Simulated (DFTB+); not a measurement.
BSi$_{3}$H$_{9}$O: geometry relaxation (part 1 of 6)

System: BSi$_{3}$H$_{9}$O, SMILES B[SiH2]O[SiH2][SiH3].
Method: GFN1-xTB, R-SCC, dispersion built in (DFTB+ 25.1).

The geometry comes from this level: GFN2-xTB.

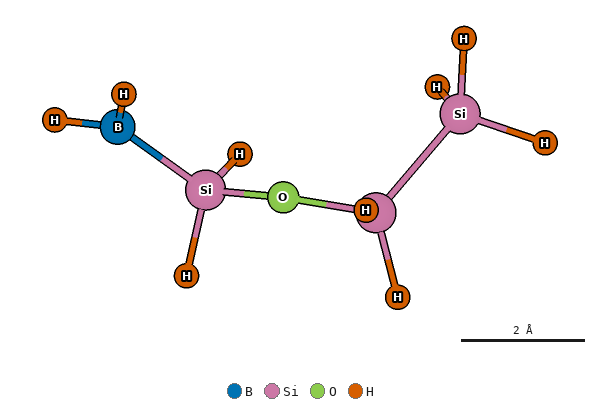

**Figure 1.** The structure as given in the input (ball-and-stick view, seen at a tilt). Bond lengths as drawn: B–H 1.17 Å, B–Si 1.95 Å, H–Si 1.47 to 1.48 Å, O–Si 1.62 to 1.63 Å and Si–Si 2.30 Å.

## The input (dftb_in.hsd)
```
Geometry = GenFormat {
  14 C
  B Si O H
     1  1     -1.541740      2.141790      1.620790
     2  2     -1.570350      0.921920      0.096960
     3  3     -0.555720     -0.328580      0.361460
     4  2      0.389210     -1.613670      0.066690
     5  2      2.182680     -0.932550     -1.203840
     6  4     -2.275220      3.054200      1.645040
     7  4     -0.814650      2.025070      2.529140
     8  4     -2.863950      0.280380     -0.209900
     9  4     -1.125930      1.508070     -1.186580
    10  4     -0.461140     -2.628520     -0.571390
    11  4      0.712110     -2.091370      1.417950
    12  4      1.888050      0.148570     -2.153760
    13  4      3.317280     -0.446560     -0.405730
    14  4      2.719380     -2.038760     -2.006840
}
Driver = GeometryOptimisation {
  Optimiser = FIRE {}
  MaxSteps = 100
  Convergence = {
    GradElem = 0.001
  }
  AppendGeometries = Yes
}
Hamiltonian = xTB {
  Method = "GFN1-xTB"
}
Analysis = {
  PrintForces = Yes
}
Options = {
  WriteResultsTag = Yes
}
InputVersion = 25.1
```

Command:
```bash
dftb+ > run.log
```

## What the program printed
```
|  DFTB+ development version (commit: a23bfb2)

Reading input file 'dftb_in.hsd'
Parser version: 14

--------------------------------------------------------------------------------

Processed input in HSD format written to 'dftb_pin.hsd'

Starting initialization...
--------------------------------------------------------------------------------
OpenMP threads:              1
Chosen random seed:          177103777
Current stacksize:           unlimited
Mode:                        Geometry optimisation relaxation
Self consistent charges:     Yes
SCC-tolerance:                 0.100000E-04
Max. scc iterations:                    100
Shell resolved Hubbard:      Yes
Spin polarisation:           No
Nr. of up electrons:            15.000000
Nr. of down electrons:          15.000000
Periodic boundaries:         No
Electronic solver:           Relatively robust
Mixer:                       Broyden mixer
Mixing parameter:                  0.200000
Nr. of chrg. vec. in memory:            100
Max. SCC-cycles:                        100
Max. nr. of geometry steps:             100
tblite library version:      0.3.0
-> parametrization:          GFN1-xTB
-> repulsion:                Yes
-> dispersion:               Yes
-> halogen bonding:          Yes
-> electrostatics:           Yes
   -> isotropic:             Yes
   -> anisotropic:           No
   -> third-order:           Yes
Electronic temperature:              0.950045E-03 H      0.258520E-01 eV
Initial charges:             Set automatically (system chrg:   0.000E+00)
Included shells:             B:  s, p
                            Si:  s, p, d
                             O:  s, p
                             H:  s, s2
Extra options:
                             Mulliken analysis
                             Force calculation
Force type                   original

--------------------------------------------------------------------------------

***  Geometry step: 0

 iSCC Total electronic   Diff electronic      SCC error
    1   -0.16630276E+02    0.00000000E+00    0.11657444E+01
    2   -0.16714603E+02   -0.16630276E+02    0.77645403E+00
    3   -0.16700937E+02   -0.84326838E-01    0.36341855E+00
    4   -0.16724143E+02    0.13666581E-01    0.43113671E+00
    5   -0.16754962E+02   -0.23206717E-01    0.51672369E-01
    6   -0.16755247E+02   -0.30818740E-01    0.39573791E-01
    7   -0.16755759E+02   -0.28464587E-03    0.49285257E-02
    8   -0.16755770E+02   -0.51219926E-03    0.15242369E-02
    9   -0.16755770E+02   -0.10467507E-04    0.38154376E-03
   10   -0.16755770E+02   -0.57636595E-06    0.14056692E-03
   11   -0.16755770E+02   -0.49770332E-07    0.10332162E-03
   12   -0.16755770E+02   -0.52780678E-08    0.69697656E-04
   13   -0.16755770E+02   -0.71384676E-10    0.27161378E-04
   14   -0.16755770E+02   -0.10157386E-08    0.22724746E-05

Total Energy:                      -16.6154317271 H         -452.1289 eV
Extrapolated to 0K:                -16.6154317271 H         -452.1289 eV
Total Mermin free energy:          -16.6154317271 H         -452.1289 eV
Force related energy:              -16.6154317271 H         -452.1289 eV

total energy  -1.6615432E+01 H       energy change -1.6615432E+01 H
gradient norm  4.2334849E-02 H/a0    max. gradient  2.1097056E-02 H/a0
step length    0.0000000E+00 a0      max. step      0.0000000E+00 a0

--------------------------------------------------------------------------------

***  Geometry step: 1

 iSCC Total electronic   Diff electronic      SCC error
    1   -0.16755767E+02    0.00000000E+00    0.77216565E-04
    2   -0.16755767E+02    0.35226667E-05    0.38251968E-04
    3   -0.16755767E+02   -0.12694095E-08    0.21883619E-04
    4   -0.16755767E+02   -0.34509284E-09    0.64389167E-05

Total Energy:                      -16.6154496189 H         -452.1294 eV
Extrapolated to 0K:                -16.6154496189 H         -452.1294 eV
Total Mermin free energy:          -16.6154496189 H         -452.1294 eV
Force related energy:              -16.6154496189 H         -452.1294 eV

total energy  -1.6615450E+01 H       energy change -1.7891799E-05 H
gradient norm  4.2189747E-02 H/a0    max. gradient  2.1011299E-02 H/a0
step length    4.2334849E-04 a0      max. step      2.1097056E-04 a0

--------------------------------------------------------------------------------

***  Geometry step: 2

 iSCC Total electronic   Diff electronic      SCC error
    1   -0.16755760E+02    0.00000000E+00    0.15276064E-03
    2   -0.16755760E+02    0.70888212E-05    0.78549338E-04
    3   -0.16755760E+02   -0.50871982E-08    0.46529128E-04
    4   -0.16755760E+02   -0.13501662E-08    0.13083026E-04
    5   -0.16755760E+02   -0.10140866E-09    0.19834166E-05

Total Energy:                      -16.6154851580 H         -452.1304 eV
Extrapolated to 0K:                -16.6154851580 H         -452.1304 eV
Total Mermin free energy:          -16.6154851580 H         -452.1304 eV
Force related energy:              -16.6154851580 H         -452.1304 eV

total energy  -1.6615485E+01 H       energy change -3.5539080E-05 H
gradient norm  4.1901713E-02 H/a0    max. gradient  2.0841169E-02 H/a0
step length    8.4524573E-04 a0      max. step      4.2107006E-04 a0

--------------------------------------------------------------------------------

***  Geometry step: 3

 iSCC Total electronic   Diff electronic      SCC error
    1   -0.16755749E+02    0.00000000E+00    0.23187807E-03
    2   -0.16755749E+02    0.10738412E-04    0.11311244E-03
    3   -0.16755749E+02   -0.11583648E-07    0.66212099E-04
    4   -0.16755749E+02   -0.31317988E-08    0.19409373E-04
    5   -0.16755749E+02   -0.22420110E-09    0.29910106E-05

Total Energy:                      -16.6155378601 H         -452.1318 eV
Extrapolated to 0K:                -16.6155378601 H         -452.1318 eV
Total Mermin free energy:          -16.6155378601 H         -452.1318 eV
Force related energy:              -16.6155378601 H         -452.1318 eV

total energy  -1.6615538E+01 H       energy change -5.2702097E-05 H
gradient norm  4.1471395E-02 H/a0    max. gradient  2.0586838E-02 H/a0
step length    1.2642608E-03 a0      max. step      6.2941577E-04 a0

--------------------------------------------------------------------------------

***  Geometry step: 4

 iSCC Total electronic   Diff electronic      SCC error
    1   -0.16755734E+02    0.00000000E+00    0.30772217E-03
    2   -0.16755734E+02    0.14507274E-04    0.14973006E-03
    3   -0.16755734E+02   -0.20398936E-07    0.88101560E-04
    4   -0.16755734E+02   -0.55087703E-08    0.25808515E-04
    5   -0.16755734E+02   -0.39363357E-09    0.39669888E-05

Total Energy:                      -16.6156070092 H         -452.1337 eV
Extrapolated to 0K:                -16.6156070092 H         -452.1337 eV
Total Mermin free energy:          -16.6156070092 H         -452.1337 eV
Force related energy:              -16.6156070092 H         -452.1337 eV

total energy  -1.6615607E+01 H       energy change -6.9149131E-05 H
gradient norm  4.0902254E-02 H/a0    max. gradient  2.0250383E-02 H/a0
step length    1.6789665E-03 a0      max. step      8.3510181E-04 a0

--------------------------------------------------------------------------------

***  Geometry step: 5

 iSCC Total electronic   Diff electronic      SCC error
    1   -0.16755716E+02    0.00000000E+00    0.38227177E-03
    2   -0.16755716E+02    0.18429327E-04    0.18533187E-03
    3   -0.16755716E+02   -0.31484106E-07    0.10970120E-03
    4   -0.16755716E+02   -0.84938989E-08    0.32128128E-04
    5   -0.16755716E+02   -0.60612493E-09    0.49246937E-05

Total Energy:                      -16.6156916706 H         -452.1360 eV
Extrapolated to 0K:                -16.6156916706 H         -452.1360 eV
Total Mermin free energy:          -16.6156916706 H         -452.1360 eV
Force related energy:              -16.6156916706 H         -452.1360 eV

total energy  -1.6615692E+01 H       energy change -8.4661411E-05 H
gradient norm  4.0198238E-02 H/a0    max. gradient  1.9834110E-02 H/a0
step length    2.0879653E-03 a0      max. step      1.0372198E-03 a0

--------------------------------------------------------------------------------

***  Geometry step: 6

 iSCC Total electronic   Diff electronic      SCC error
    1   -0.16755693E+02    0.00000000E+00    0.45514003E-03
    2   -0.16755693E+02    0.22534809E-04    0.21969813E-03
    3   -0.16755693E+02   -0.44645471E-07    0.13097242E-03
    4   -0.16755693E+02   -0.12031695E-07    0.38350684E-04
    5   -0.16755693E+02   -0.85779561E-09    0.58590077E-05

Total Energy:                      -16.6157907075 H         -452.1387 eV
Extrapolated to 0K:                -16.6157907075 H         -452.1387 eV
Total Mermin free energy:          -16.6157907075 H         -452.1387 eV
Force related energy:              -16.6157907075 H         -452.1387 eV

total energy  -1.6615791E+01 H       energy change -9.9036896E-05 H
gradient norm  3.9364313E-02 H/a0    max. gradient  1.9340906E-02 H/a0
step length    2.4898924E-03 a0      max. step      1.2348606E-03 a0

--------------------------------------------------------------------------------

***  Geometry step: 7

 iSCC Total electronic   Diff electronic      SCC error
    1   -0.16755663E+02    0.00000000E+00    0.58620771E-03
    2   -0.16755664E+02    0.29999842E-04    0.28158135E-03
    3   -0.16755664E+02   -0.74127346E-07    0.16913929E-03
    4   -0.16755664E+02   -0.19958584E-07    0.49540365E-04
    5   -0.16755664E+02   -0.14255193E-08    0.75404757E-05

Total Energy:                      -16.6159155160 H         -452.1421 eV
Extrapolated to 0K:                -16.6159155160 H         -452.1421 eV
Total Mermin free energy:          -16.6159155160 H         -452.1421 eV
Force related energy:              -16.6159155160 H         -452.1421 eV

total energy  -1.6615916E+01 H       energy change -1.2480846E-04 H
gradient norm  3.8296779E-02 H/a0    max. gradient  1.8709334E-02 H/a0
step length    3.2150600E-03 a0      max. step      1.5911067E-03 a0

--------------------------------------------------------------------------------

***  Geometry step: 8

 iSCC Total electronic   Diff electronic      SCC error
    1   -0.16755624E+02    0.00000000E+00    0.74475245E-03
    2   -0.16755624E+02    0.39700363E-04    0.35738737E-03
    3   -0.16755624E+02   -0.11975088E-06    0.21580563E-03
    4   -0.16755624E+02   -0.32193434E-07    0.63198293E-04
    5   -0.16755624E+02   -0.22993909E-08    0.95695361E-05

Total Energy:                      -16.6160695826 H         -452.1463 eV
Extrapolated to 0K:                -16.6160695826 H         -452.1463 eV
Total Mermin free energy:          -16.6160695826 H         -452.1463 eV
Force related energy:              -16.6160695826 H         -452.1463 eV

total energy  -1.6616070E+01 H       energy change -1.5406667E-04 H
gradient norm  3.6952031E-02 H/a0    max. gradient  1.7913065E-02 H/a0
step length    4.0969696E-03 a0      max. step      2.0219153E-03 a0

--------------------------------------------------------------------------------

***  Geometry step: 9

 iSCC Total electronic   Diff electronic      SCC error
    1   -0.16755572E+02    0.00000000E+00    0.93426173E-03
    2   -0.16755572E+02    0.52350204E-04    0.45012533E-03
    3   -0.16755572E+02   -0.18868168E-06    0.27221799E-03
    4   -0.16755572E+02   -0.50626873E-07    0.79694014E-04
    5   -0.16755572E+02   -0.36164636E-08    0.11988941E-04
    6   -0.16755572E+02   -0.36860115E-09    0.27444878E-05

Total Energy:                      -16.6162557940 H         -452.1513 eV
Extrapolated to 0K:                -16.6162557940 H         -452.1513 eV
Total Mermin free energy:          -16.6162557940 H         -452.1513 eV
Force related energy:              -16.6162557940 H         -452.1513 eV

total energy  -1.6616256E+01 H       energy change -1.8621135E-04 H
gradient norm  3.5284749E-02 H/a0    max. gradient  1.6923238E-02 H/a0
step length    5.1606131E-03 a0      max. step      2.5375831E-03 a0

--------------------------------------------------------------------------------

***  Geometry step: 10

 iSCC Total electronic   Diff electronic      SCC error
    1   -0.16755503E+02    0.00000000E+00    0.11545016E-02
    2   -0.16755503E+02    0.68886624E-04    0.55371059E-03
    3   -0.16755503E+02   -0.28976510E-06    0.33693881E-03
    4   -0.16755503E+02   -0.77835587E-07    0.98914204E-04
    5   -0.16755503E+02   -0.56649192E-08    0.14799324E-04
    6   -0.16755503E+02   -0.54231819E-09    0.34866837E-05

Total Energy:                      -16.6164757773 H         -452.1573 eV
Extrapolated to 0K:                -16.6164757773 H         -452.1573 eV
Total Mermin free energy:          -16.6164757773 H         -452.1573 eV
Force related energy:              -16.6164757773 H         -452.1573 eV

total energy  -1.6616476E+01 H       energy change -2.1998334E-04 H
gradient norm  3.3249443E-02 H/a0    max. gradient  1.5711597E-02 H/a0
step length    6.4315011E-03 a0      max. step      3.1474400E-03 a0

--------------------------------------------------------------------------------

***  Geometry step: 11

 iSCC Total electronic   Diff electronic      SCC error
    1   -0.16755413E+02    0.00000000E+00    0.14133204E-02
    2   -0.16755413E+02    0.90536404E-04    0.68248006E-03
    3   -0.16755413E+02   -0.43539754E-06    0.41636363E-03
    4   -0.16755413E+02   -0.11660865E-06    0.12210934E-03
    5   -0.16755413E+02   -0.84923002E-08    0.18082565E-04
    6   -0.16755413E+02   -0.80803630E-09    0.43456628E-05

Total Energy:                      -16.6167290034 H         -452.1642 eV
Extrapolated to 0K:                -16.6167290034 H         -452.1642 eV
Total Mermin free energy:          -16.6167290034 H         -452.1642 eV
Force related energy:              -16.6167290034 H         -452.1642 eV

total energy  -1.6616729E+01 H       energy change -2.5322605E-04 H
gradient norm  3.0810659E-02 H/a0    max. gradient  1.4250077E-02 H/a0
step length    7.9336218E-03 a0      max. step      3.8582570E-03 a0

--------------------------------------------------------------------------------

***  Geometry step: 12

 iSCC Total electronic   Diff electronic      SCC error
    1   -0.16755295E+02    0.00000000E+00    0.17071751E-02
    2   -0.16755295E+02    0.11884286E-03    0.83178743E-03
    3   -0.16755295E+02   -0.63772004E-06    0.50914991E-03
    4   -0.16755295E+02   -0.17017790E-06    0.14906058E-03
    5   -0.16755295E+02   -0.12406829E-07    0.21798613E-04
    6   -0.16755295E+02   -0.11726264E-08    0.53725903E-05

Total Energy:                      -16.6170116743 H         -452.1719 eV
Extrapolated to 0K:                -16.6170116743 H         -452.1719 eV
Total Mermin free energy:          -16.6170116743 H         -452.1719 eV
Force related energy:              -16.6170116743 H         -452.1719 eV

total energy  -1.6617012E+01 H       energy change -2.8267095E-04 H
gradient norm  2.7954698E-02 H/a0    max. gradient  1.2516076E-02 H/a0
step length    9.6862300E-03 a0      max. step      4.6715486E-03 a0

--------------------------------------------------------------------------------

***  Geometry step: 13

 iSCC Total electronic   Diff electronic      SCC error
    1   -0.16755140E+02    0.00000000E+00    0.20304481E-02
    2   -0.16755141E+02    0.15566369E-03    0.10012023E-02
    3   -0.16755141E+02   -0.90725182E-06    0.61552670E-03
    4   -0.16755141E+02   -0.24105606E-06    0.17965761E-03
    5   -0.16755141E+02   -0.17605885E-07    0.25880650E-04
    6   -0.16755141E+02   -0.16533548E-08    0.65638978E-05

Total Energy:                      -16.6173155331 H         -452.1802 eV
Extrapolated to 0K:                -16.6173155331 H         -452.1802 eV
Total Mermin free energy:          -16.6173155331 H         -452.1802 eV
Force related energy:              -16.6173155331 H         -452.1802 eV

total energy  -1.6617316E+01 H       energy change -3.0385874E-04 H
gradient norm  2.4716742E-02 H/a0    max. gradient  1.0753589E-02 H/a0
step length    1.1698800E-02 a0      max. step      5.5793325E-03 a0
```

Run time: the DFTB+ run behind this (14 atoms in its input) took 0.7 s (wall time) on one thread of Intel Xeon 6975P-C (Granite Rapids). The host was shared with other jobs.
